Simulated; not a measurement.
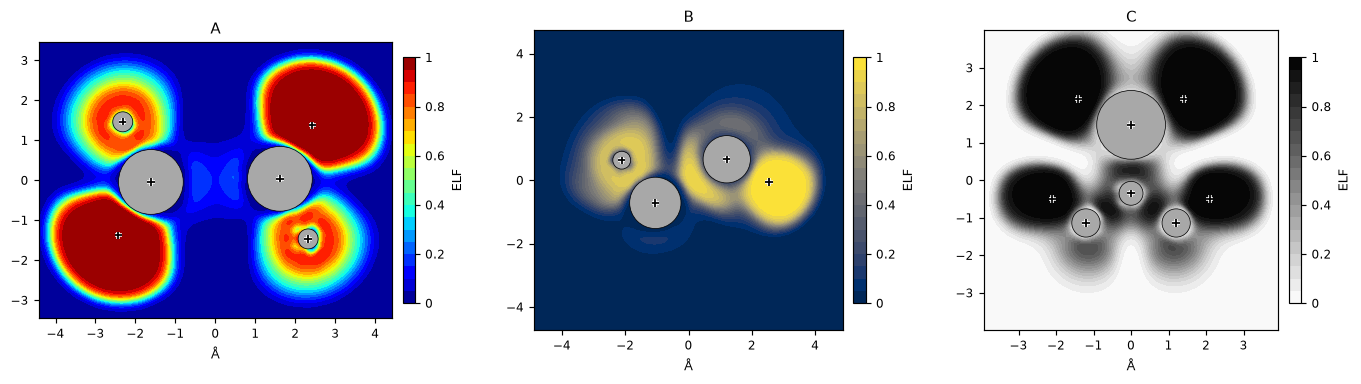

The electron localisation function of 3 systems, each on a plane through atoms (crosses mark nuclei in the plane; grey discs cover the cores).

These are results of isolated molecule in a Gaussian basis; Kohn-Sham density functional theory, functional PBE0, not measurements.

System 1: C₂H₈GaN (SMILES C[N](C)[GaH2]), the plane of atoms N4, Ga3 and H12. Geometry: PBE0-D4/def2-SVP.

| atom | x (Å) | y (Å) | z (Å) |
| --- | --- | --- | --- |
| C | -0.1607 | 1.3132 | -0.4663 |
| C | 0.7332 | -0.1970 | 1.1794 |
| Ga | -0.7514 | -1.4648 | -0.9359 |
| N | -0.0275 | -0.0536 | -0.0344 |
| H | -0.7471 | 1.3770 | -1.3951 |
| H | -0.6688 | 1.9387 | 0.2950 |
| H | 0.8248 | 1.7830 | -0.6585 |
| H | 0.2707 | 0.3530 | 2.0236 |
| H | 1.7637 | 0.1965 | 1.0693 |
| H | 0.8100 | -1.2546 | 1.4731 |
| H | -1.5441 | -1.1141 | -2.2369 |
| H | -0.5028 | -2.8771 | -0.3132 |

System 2: Al₂Cl₂F₂H₂ (SMILES [F][AlH-]1[Cl+][AlH-]([F])[Cl+]1), the plane of atoms F5, Al1 and H7. Geometry: PBE0-D4/def2-SVP.

```xyz
8

Al   -0.9943    1.4504   -0.2718
Al   -1.6421   -0.9945   -2.2790
Cl   -2.9097    0.5657   -1.1732
Cl    0.2731   -0.1112   -1.3759
F    -0.9845    1.0154    1.3315
F    -1.6510   -0.5574   -3.8817
H    -0.7172    2.9036   -0.7743
H    -1.9194   -2.4484   -1.7785
```

System 3: AlAsH₆O₃ (SMILES [OH][Al-]([OH])([OH])[AsH3+]), the plane of atoms As2, Al1 and O5. Geometry: PBE0-D4/def2-SVP.

| atom | x (Å) | y (Å) | z (Å) |
| --- | --- | --- | --- |
| Al | -0.2939 | -0.5931 | 0.7177 |
| As | 0.5215 | 1.0034 | -1.2251 |
| O | -1.9515 | -0.1518 | 0.6576 |
| O | 0.6887 | 0.0726 | 1.9574 |
| O | 0.1917 | -2.0673 | -0.0147 |
| H | -2.3510 | 0.3784 | 1.3488 |
| H | 1.4448 | -0.4035 | 2.3038 |
| H | -0.4509 | -2.6827 | -0.3708 |
| H | 1.9675 | 0.9916 | -1.6645 |
| H | 0.3864 | 2.5022 | -1.0861 |
| H | -0.0879 | 0.8931 | -2.6037 |

> Which map belongs to which system?

Panel A is system 2, Al₂Cl₂F₂H₂: the plane holds Al, F and H. Al–F (1.66 Å): the ELF peaks at about 0.85 in the valence shell of F, 0.5 Å from its nucleus, and is about 0.30 at the midpoint. Panel B is system 3, AlAsH₆O₃: the plane holds Al, As, O and H. Al–O (1.72 Å): the ELF peaks at about 0.85 in the valence shell of O, 0.6 Å from its nucleus, and is about 0.40 at the midpoint. Panel C is system 1, C₂H₈GaN: the plane holds C, Ga, N and H. C–N (1.44 Å): the ELF peaks at about 0.90 between the atoms: localised, covalent bonding.

Timing: 3 timed runs behind this (inputs of 8 to 12 atoms) took 5.4 to 9.6 s of wall time each, on 2 threads of Arm Neoverse V1 or Arm Neoverse V2. Launch command: `dft run input.yaml --threads 2 --pin off --max-ram 5220MiB --events-out events.jsonl --progress --plain --runs-dir runs`. The hosts were shared, and the program was a development build.
